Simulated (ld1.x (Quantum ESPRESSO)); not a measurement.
# Gadolinium: generating and testing a PAW potential

Task: generate the file, and judge it by its errors in other configurations, its logarithmic derivatives, its ghosts and its cutoff.

Method: ld1.x (Quantum ESPRESSO) 7.5, PBE, scalar-relativistic.

## Step 1: The design

Typed settings, in words:

```
element                 : gadolinium (Gd, Z = 64)
type                    : PAW
frozen core             : [Kr] 4d10
valence charge          : 18
reference configuration : 4f8 5s2 5p6 5d0 6s2 6p0
partial waves           : 5s (bound): rcut 2.10, rcutus 2.70 bohr; 6s (bound): rcut 2.10, rcutus 2.70 bohr; 5p (bound): rcut 2.30, rcutus 2.65 bohr; 6p (bound, empty): rcut 2.30, rcutus 2.65 bohr; 5d (bound, empty): rcut 2.85, rcutus 3.30 bohr; 5d channel at 1.2 Ry: rcut 2.85, rcutus 3.30 bohr; 4f (bound): rcut 0.65, rcutus 0.90 bohr; 4f channel at 0.3 Ry: rcut 0.65, rcutus 0.90 bohr
local potential         : all-electron potential smoothed inside 1.50 bohr (lloc = -1)
core correction         : Bessel-smoothed model core inside 0.50 bohr
augmentation charge     : BG, radius 0.70 bohr
```

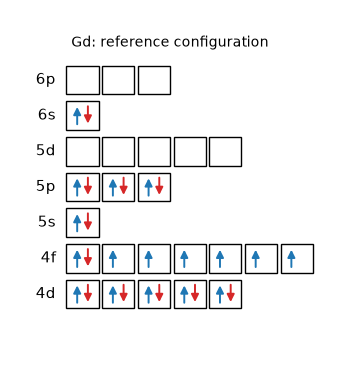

The outer shells as boxes. The arrows follow Hund's rule for the drawing; the calculation itself is spin-unpolarised.

## Step 2: Generation

File Gd.in:

```
 &input
   title='Gd', zed=64., rel=1, dft='PBE', iswitch=3,
   config='[Xe] 4f8 5d0 6s2 6p0',
   nld=4, rlderiv=3.60, eminld=-5.0, emaxld=5.0, deld=0.02
 /
 &inputp
   pseudotype=3, lpaw=.true., tm=.true., lloc=-1, rcloc=1.50,
   nlcc=.true., new_core_ps=.true., rcore=0.50,
   which_augfun='BG', rmatch_augfun=0.70,
   file_pseudopw='Gd.UPF', file_wfcaegen='ae.wfc', file_wfcncgen='nc.wfc', file_beta='beta', file_chi='chi', file_wfcusgen='us.wfc'
 /
8
5S  1  0   2.00   0.00  2.10  2.70  0.0
6S  2  0   2.00   0.00  2.10  2.70  0.0
5P  2  1   6.00   0.00  2.30  2.65  0.0
6P  3  1   0.00   0.00  2.30  2.65  0.0
5D  3  2   0.00   0.00  2.85  3.30  0.0
5D  3  2   0.00   1.20  2.85  3.30  0.0
4F  4  3   8.00   0.00  0.65  0.90  0.0
4F  4  3   0.00   0.30  0.65  0.90  0.0
 &test
   configts(1)='4f8 5s2 5p6 5d0 6s2 6p0'
 /
```

Command:

```
ld1.x < Gd.in > Gd.out
```

What the program wrote to Gd.out (without the banner and most projector matrices):

```text
     Program LD1 v.7.5
     --------------------------- All-electron run ----------------------------

     Gd
     scalar relativistic calculation

     atomic number is 64.00
     dft =PBE   lsd =0 sic =0 latt =0  beta=0.20 tr2=1.0E-14
     Exchange-correlation= PBE
                           (   1   4   3   4   0   0   0)
     mesh =1263 r(mesh) = 101.10069 a.u. xmin = -7.00 dx = 0.01250
     1 Ry =  13.60569312 eV, c = 137.03599908

     n l     nl                  e(Ry)          e(Ha)          e(eV)
     1 0     1S 1( 2.00)     -3682.1814     -1841.0907    -50098.6298
     2 0     2S 1( 2.00)      -607.5496      -303.7748     -8266.1329
     2 1     2P 1( 6.00)      -540.5662      -270.2831     -7354.7780
     3 0     3S 1( 2.00)      -134.2386       -67.1193     -1826.4097
     3 1     3P 1( 6.00)      -113.4908       -56.7454     -1544.1215
     4 0     4S 1( 2.00)       -26.6192       -13.3096      -362.1722
     4 1     4P 1( 6.00)       -19.7916        -9.8958      -269.2788
     3 2     3D 1(10.00)       -86.1216       -43.0608     -1171.7447
     5 0     5S 1( 2.00)        -3.3859        -1.6929       -46.0672
     5 1     5P 1( 6.00)        -1.7864        -0.8932       -24.3050
     4 2     4D 1(10.00)       -10.3531        -5.1765      -140.8605
     4 3     4F 1( 8.00)        -0.2132        -0.1066        -2.9005
     5 2     5D 1( 0.00)        -0.1050        -0.0525        -1.4292
     6 0     6S 1( 2.00)        -0.2693        -0.1346        -3.6634
     6 1     6P 1( 0.00)        -0.0870        -0.0435        -1.1841

     final scf error:  3.6E-15 reached in  42 iterations

     Etot =  -22542.525178 Ry,  -11271.262589 Ha, -306706.679796 eV

     Ekin =   24207.996962 Ry,   12103.998481 Ha,  329366.577781 eV
     Encl =  -55019.394870 Ry,  -27509.697435 Ha, -748577.002413 eV
     Eh   =    8766.619230 Ry,    4383.309615 Ha,  119275.930967 eV
     Exc  =    -497.746500 Ry,    -248.873250 Ha,   -6772.186131 eV

     normalization and overlap integrals

     s(1S/1S) =  1.000000  <r> =   0.0219  <r2> =    0.0007  r(max) =   0.0140
     s(2S/2S) =  1.000000  <r> =   0.0933  <r2> =    0.0103  r(max) =   0.0794
     s(2P/2P) =  1.000000  <r> =   0.0824  <r2> =    0.0083  r(max) =   0.0642
     s(3S/3S) =  1.000000  <r> =   0.2444  <r2> =    0.0682  r(max) =   0.2239
     s(3P/3P) =  1.000000  <r> =   0.2430  <r2> =    0.0684  r(max) =   0.2212
     s(4S/4S) =  1.000000  <r> =   0.5535  <r2> =    0.3457  r(max) =   0.5174
     s(4P/4P) =  1.000000  <r> =   0.5862  <r2> =    0.3909  r(max) =   0.5372
     s(3D/3D) =  1.000000  <r> =   0.2211  <r2> =    0.0575  r(max) =   0.1811
     s(5S/5S) =  1.000000  <r> =   1.3532  <r2> =    2.0623  r(max) =   1.2106
     s(5P/5P) =  1.000000  <r> =   1.6011  <r2> =    2.9220  r(max) =   1.3718
     s(4D/4D) =  1.000000  <r> =   0.6385  <r2> =    0.4733  r(max) =   0.5577
     s(4F/4F) =  1.000001  <r> =   0.9419  <r2> =    1.2490  r(max) =   0.5718
     s(5D/5D) =  1.000000  <r> =   3.4135  <r2> =   14.9259  r(max) =   2.1247
     s(6S/6S) =  1.000000  <r> =   4.2143  <r2> =   20.2292  r(max) =   3.5917
     s(6P/6P) =  1.000000  <r> =   6.0027  <r2> =   41.6035  r(max) =   4.8482

     ------------------------ End of All-electron run ------------------------

     --------------------- Generating PAW atomic setup --------------------

      Generating local potential from pseudized AE potential:
      Matching radius rcloc =   1.5000

      Local pseudo, rcloc= 1.516 Estimated cut-off energy=    10.85 Ry

      Computing core charge for nlcc:

       r > 0.50 : true rho core
      Core charge pseudized with two Bessel functions
      Integrated core pseudo-charge :  20.91
      Wfc-us  5S rcutus= 2.694  Estimated cut-off energy=     7.99 Ry
      Wfc-us  6S rcutus= 2.694  Estimated cut-off energy=    16.28 Ry
      Wfc-us  5P rcutus= 2.628  Estimated cut-off energy=    12.42 Ry
      Wfc-us  6P rcutus= 2.628  Estimated cut-off energy=    23.07 Ry
      Wfc-us  5D rcutus= 3.291  Estimated cut-off energy=    10.49 Ry
      Wfc-us  5D rcutus= 3.291  Estimated cut-off energy=    19.78 Ry
      Wfc-us  4F rcutus= 0.897  Estimated cut-off energy=   193.65 Ry
      Wfc-us  4F rcutus= 0.897  Estimated cut-off energy=   195.83 Ry

     Required augmentation: BG   radius:    0.700000
     Message from routine us2paw:
     WARNING: using Bloechl style augmentation functions is not a good idea, as analytical overlap are not implemented in pwscf: use BESSEL or GAUSS instead.
     Message from routine us2paw:
     WARNING: using Bloechl style augmentation functions is not a good idea, as analytical overlap are not implemented in pwscf: use BESSEL or GAUSS instead.
     Message from routine us2paw:
     WARNING: using Bloechl style augmentation functions is not a good idea, as analytical overlap are not implemented in pwscf: use BESSEL or GAUSS instead.
     Message from routine us2paw:
     WARNING: using Bloechl style augmentation functions is not a good idea, as analytical overlap are not implemented in pwscf: use BESSEL or GAUSS instead.
     [... 1 repeated line left out ...]
     WARNING: using Bloechl style augmentation functions is not a good idea, as analytical overlap are not implemented in pwscf: use BESSEL or GAUSS instead.
     [... 1 repeated line left out ...]
     WARNING: using Bloechl style augmentation functions is not a good idea, as analytical overlap are not implemented in pwscf: use BESSEL or GAUSS instead.
     [... 1 repeated line left out ...]
     WARNING: using Bloechl style augmentation functions is not a good idea, as analytical overlap are not implemented in pwscf: use BESSEL or GAUSS instead.
     [... 1 repeated line left out ...]
     WARNING: using Bloechl style augmentation functions is not a good idea, as analytical overlap are not implemented in pwscf: use BESSEL or GAUSS instead.
     [... 1 repeated line left out ...]
     WARNING: using Bloechl style augmentation functions is not a good idea, as analytical overlap are not implemented in pwscf: use BESSEL or GAUSS instead.
     [... 1 repeated line left out ...]
     WARNING: using Bloechl style augmentation functions is not a good idea, as analytical overlap are not implemented in pwscf: use BESSEL or GAUSS instead.
     [... 1 repeated line left out ...]
     WARNING: using Bloechl style augmentation functions is not a good idea, as analytical overlap are not implemented in pwscf: use BESSEL or GAUSS instead.
     [... 1 repeated line left out ...]
     WARNING: using Bloechl style augmentation functions is not a good idea, as analytical overlap are not implemented in pwscf: use BESSEL or GAUSS instead.
     [... 1 repeated line left out ...]
     WARNING: using Bloechl style augmentation functions is not a good idea, as analytical overlap are not implemented in pwscf: use BESSEL or GAUSS instead.
     [... 1 repeated line left out ...]
     WARNING: using Bloechl style augmentation functions is not a good idea, as analytical overlap are not implemented in pwscf: use BESSEL or GAUSS instead.
     [... 1 repeated line left out ...]
     WARNING: using Bloechl style augmentation functions is not a good idea, as analytical overlap are not implemented in pwscf: use BESSEL or GAUSS instead.
     [... 1 repeated line left out ...]
     WARNING: using Bloechl style augmentation functions is not a good idea, as analytical overlap are not implemented in pwscf: use BESSEL or GAUSS instead.
     [... 1 repeated line left out ...]
     WARNING: using Bloechl style augmentation functions is not a good idea, as analytical overlap are not implemented in pwscf: use BESSEL or GAUSS instead.
     [... 1 repeated line left out ...]
     WARNING: using Bloechl style augmentation functions is not a good idea, as analytical overlap are not implemented in pwscf: use BESSEL or GAUSS instead.
     [... 1 repeated line left out ...]
     WARNING: using Bloechl style augmentation functions is not a good idea, as analytical overlap are not implemented in pwscf: use BESSEL or GAUSS instead.
     [... 1 repeated line left out ...]
     WARNING: using Bloechl style augmentation functions is not a good idea, as analytical overlap are not implemented in pwscf: use BESSEL or GAUSS instead.
     [... 1 repeated line left out ...]
     WARNING: using Bloechl style augmentation functions is not a good idea, as analytical overlap are not implemented in pwscf: use BESSEL or GAUSS instead.
     [... 1 repeated line left out ...]
     WARNING: using Bloechl style augmentation functions is not a good idea, as analytical overlap are not implemented in pwscf: use BESSEL or GAUSS instead.
     [... 1 repeated line left out ...]
     WARNING: using Bloechl style augmentation functions is not a good idea, as analytical overlap are not implemented in pwscf: use BESSEL or GAUSS instead.
     [... 1 repeated line left out ...]
     WARNING: using Bloechl style augmentation functions is not a good idea, as analytical overlap are not implemented in pwscf: use BESSEL or GAUSS instead.
     [... 1 repeated line left out ...]
     WARNING: using Bloechl style augmentation functions is not a good idea, as analytical overlap are not implemented in pwscf: use BESSEL or GAUSS instead.
     [... 1 repeated line left out ...]
     WARNING: using Bloechl style augmentation functions is not a good idea, as analytical overlap are not implemented in pwscf: use BESSEL or GAUSS instead.
     [... 1 repeated line left out ...]
     WARNING: using Bloechl style augmentation functions is not a good idea, as analytical overlap are not implemented in pwscf: use BESSEL or GAUSS instead.
     [... 1 repeated line left out ...]
     WARNING: using Bloechl style augmentation functions is not a good idea, as analytical overlap are not implemented in pwscf: use BESSEL or GAUSS instead.
     [... 1 repeated line left out ...]
     WARNING: using Bloechl style augmentation functions is not a good idea, as analytical overlap are not implemented in pwscf: use BESSEL or GAUSS instead.
     Gaussians generated with zeta:    67.474490

     Estimated PAW energy = -683.469061 Ryd

     The PAW screened D coefficients
     3.49549     5.45460     0.00000     0.00000     0.00000     0.00000
     0.00000     0.00000
     5.45460     5.14151     0.00000     0.00000     0.00000     0.00000
     0.00000     0.00000
     0.00000     0.00000     0.71650     1.06977     0.00000     0.00000
     0.00000     0.00000
     0.00000     0.00000     1.06977     0.60333     0.00000     0.00000
     0.00000     0.00000
     0.00000     0.00000     0.00000     0.00000     0.00913     0.32946
     0.00000     0.00000
     0.00000     0.00000     0.00000     0.00000     0.32946     0.19804
     0.00000     0.00000
     0.00000     0.00000     0.00000     0.00000     0.00000     0.00000
    -8.82242    -5.68960
     0.00000     0.00000     0.00000     0.00000     0.00000     0.00000
    -5.68960    -3.66974

     The PAW descreened D coefficients (US)
     9.30946   -12.29682     0.00000     0.00000     0.00000     0.00000
     0.00000     0.00000
   -12.29682   -13.66116     0.00000     0.00000     0.00000     0.00000
     0.00000     0.00000
     0.00000     0.00000     9.83349    -4.81281     0.00000     0.00000
     0.00000     0.00000
     0.00000     0.00000    -4.81281    -4.33728     0.00000     0.00000
     0.00000     0.00000
     0.00000     0.00000     0.00000     0.00000     6.46489    -3.72874
     0.00000     0.00000
     0.00000     0.00000     0.00000     0.00000    -3.72874   -19.28881
     0.00000     0.00000
     0.00000     0.00000     0.00000     0.00000     0.00000     0.00000
     0.48590     0.48863
     0.00000     0.00000     0.00000     0.00000     0.00000     0.00000
     0.48863     0.43507

     ------------------- End of pseudopotential generation -------------------

     [... the all-electron block is printed once more ...]


     Computing logarithmic derivative in   3.61426
     Computing logarithmic derivative in   3.61426
     Computing the partial wave expansion
     R is outside the sphere for l=    0 j= 0.00
     R is outside the sphere for l=    0 j= 0.00
     R is outside the sphere for l=    1 j= 0.00
     R is outside the sphere for l=    1 j= 0.00
     R is outside the sphere for l=    2 j= 0.00
     R is outside the sphere for l=    2 j= 0.00
     R is outside the sphere for l=    3 j= 0.00
     R is outside the sphere for l=    3 j= 0.00

     ---------------------- Testing the pseudopotential ----------------------

     Gd
     scalar relativistic calculation

     atomic number is 64.00   valence charge is 18.00
     dft = SLA  PW   PBX  PBC   lsd =0 sic =0 latt =0  beta=0.20 tr2=1.0E-14
     mesh =1263 r(mesh) = 101.10069 xmin = -7.00 dx = 0.01250

     n l     nl             e AE (Ry)        e PS (Ry)    De AE-PS (Ry)
     4 3     4F   1( 8.00)       -0.21319       -0.21322        0.00003
     1 0     5S   1( 2.00)       -3.38588       -3.38593        0.00005
     2 1     5P   1( 6.00)       -1.78638       -1.78643        0.00005
     3 2     5D   1( 0.00)       -0.10505       -0.10510        0.00005
     2 0     6S   1( 2.00)       -0.26926       -0.26927        0.00001
     3 1     6P   1( 0.00)       -0.08703       -0.08705        0.00001

     eps = 6.8E-15  iter = 35

     Etot =  -22542.525178 Ry,  -11271.262589 Ha, -306706.679796 eV
     Etotps =  -683.469061 Ry,    -341.734531 Ha,   -9299.070309 eV

     Ekin =     428.673771 Ry,     214.336886 Ha,    5832.403782 eV
     Encl =    -823.466940 Ry,    -411.733470 Ha,  -11203.838481 eV
     Ehrt =     209.070647 Ry,     104.535323 Ha,    2844.551058 eV
     Ecxc =    -497.746539 Ry,    -248.873270 Ha,   -6772.186668 eV
     (Ecc =     -66.173708 Ry,     -33.086854 Ha,    -900.339171 eV)

     ---------------------- End of pseudopotential test ----------------------
```

Wall time 1.7 s (1 thread of Neoverse-V2, shared host). (Generation and the later configuration tests together.)

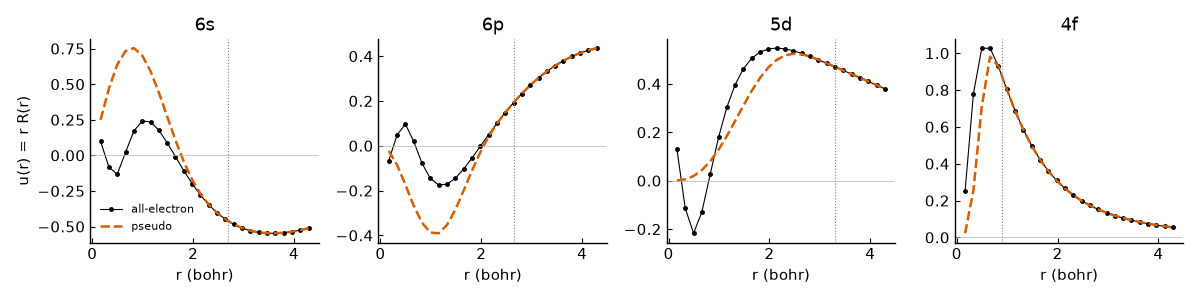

Bound waves of the atom and their pseudo partners (6s, 6p, 5d, 4f), with the matching radii dotted. The curves join 26 sampled radii, too few to resolve the innermost nodes.

## Step 3: Transferability test

File Gd.test.in:

```
 &input
   title='Gd', zed=64., rel=1, dft='PBE', iswitch=2,
   config='[Xe] 4f8 5d0 6s2 6p0'
 /
 &test
   file_pseudo='Gd.UPF', nconf=8,
   configts(1)='4f8 5s2 5p6 5d0 6s2 6p0',
   configts(2)='4f7 5s2 5p6 5d1 6s2 6p0',
   configts(3)='4f7 5s2 5p6 5d1 6s1 6p0',
   configts(4)='4f7 5s2 5p6 5d1 6s0 6p0',
   configts(5)='4f7 5s2 5p6 5d1 6s1.5 6p0',
   configts(6)='4f8 5s2 5p6 5d1 6s0 6p0',
   configts(7)='4f7 5s2 5p6 5d2 6s0 6p0',
   configts(8)='4f6 5s2 5p6 5d2 6s1 6p0'
 /
```

Command:

```
ld1.x < Gd.test.in > Gd.test.out
```

Gd.test.out, the pseudopotential blocks:

```text
     ---------------------- Testing the pseudopotential ----------------------

     Gd
     scalar relativistic calculation

     atomic number is 64.00   valence charge is 18.00
     dft =SLA  PW   PBX  PBC   lsd =0 sic =0 latt =0  beta=0.20 tr2=1.0E-14
     mesh =1263 r(mesh) = 101.10069 xmin = -7.00 dx = 0.01250

     n l     nl             e AE (Ry)        e PS (Ry)    De AE-PS (Ry)
     4 3     4F   1( 8.00)       -0.21319       -0.21322        0.00003
     1 0     5S   1( 2.00)       -3.38588       -3.38593        0.00005
     2 1     5P   1( 6.00)       -1.78638       -1.78643        0.00005
     3 2     5D   1( 0.00)       -0.10505       -0.10510        0.00005
     2 0     6S   1( 2.00)       -0.26926       -0.26927        0.00001
     3 1     6P   1( 0.00)       -0.08703       -0.08705        0.00001

     eps = 3.5E-15  iter = 32

     Etot =  -22542.525178 Ry,  -11271.262589 Ha, -306706.679796 eV
     Etotps =  -683.469062 Ry,    -341.734531 Ha,   -9299.070311 eV

     Ekin =     428.673771 Ry,     214.336886 Ha,    5832.403778 eV
     Encl =    -823.466940 Ry,    -411.733470 Ha,  -11203.838479 eV
     Ehrt =     209.070647 Ry,     104.535323 Ha,    2844.551057 eV
     Ecxc =    -497.746539 Ry,    -248.873270 Ha,   -6772.186667 eV
     (Ecc =     -66.173708 Ry,     -33.086854 Ha,    -900.339171 eV)

     ---------------------- End of pseudopotential test ----------------------
```

7 tests gave no usable energy difference (4f7 5s2 5p6 5d1 6s2 6p0; 4f7 5s2 5p6 5d1 6s1 6p0; 4f7 5s2 5p6 5d1 6s0 6p0; 4f7 5s2 5p6 5d1 6s1.5 6p0; others); the test run stopped with "negative rho".

## Step 4: Does it scatter like the atom?

Taken from the files of the generation run. The phase is arctan(r·u′/u) with u = r·R, unwrapped, with energies in Ry. A pole is an energy at which the radial function vanishes at the test radius. The pseudo phase is shifted by a multiple of π to meet the all-electron one at the reference energy. Levels narrower than the energy grid can be missing from the poles. Left out: s, p, d, where the overlap operator is not positive , so their phases aren't trusted. The last column is the largest difference on the grid between −1 and +1 Ry.

```tsv
channel	radius (bohr)	reference (Ry)	poles AE	poles PS	window around the reference with phases within 0.05 rad (Ry)	largest difference near zero (rad)
f	3.61	-0.21	-0.20, 2.33	-0.20, 2.33	the whole range	0.000
```

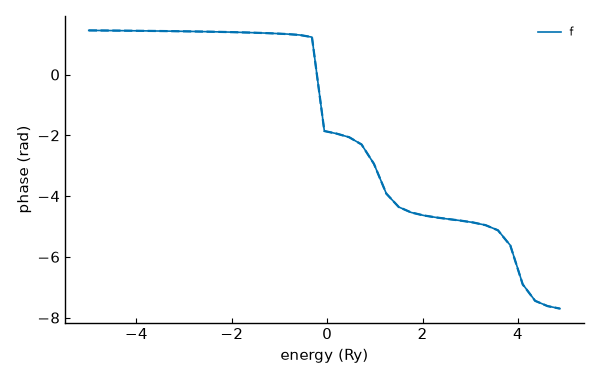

Phases by channel: all-electron solid, pseudo dashed.

## Step 5: Cutoff and ghost test in a Bessel basis

A separate test, outside the generator: the pseudo-atom's Hamiltonian at the reference potential is diagonalised in spherical Bessel functions j_l(qr) that vanish at 20 bohr, with q² up to the cutoff.

No cutoffs are read. The overlap operator is not positive in s, p, d (lowest eigenvalue -1.268), so the test is not defined there. The ghost test is not conclusive.

## Step 6: What came out

```
                                                quantity                        value
                                                 cutoffs               not determined
                                            bound ghosts               not determined
                                     configuration tests  no usable energy difference
largest phase difference near zero energy, channels read                    0.000 rad
         lowest eigenvalue of the overlap (Bessel basis)                   -1.268 (d)
```

The overlap operator is not positive definite in s, p, d, so a plane-wave run would break down once the basis is large enough. The test run broke off, so later configurations gave nothing; no test gave an energy difference. No cutoffs are read. Ghosts could not be judged. Near zero energy the phases of the channels with partial waves that could be evaluated agree within 0.001 rad. These are tests on the free atom; a crystal test is still owed.
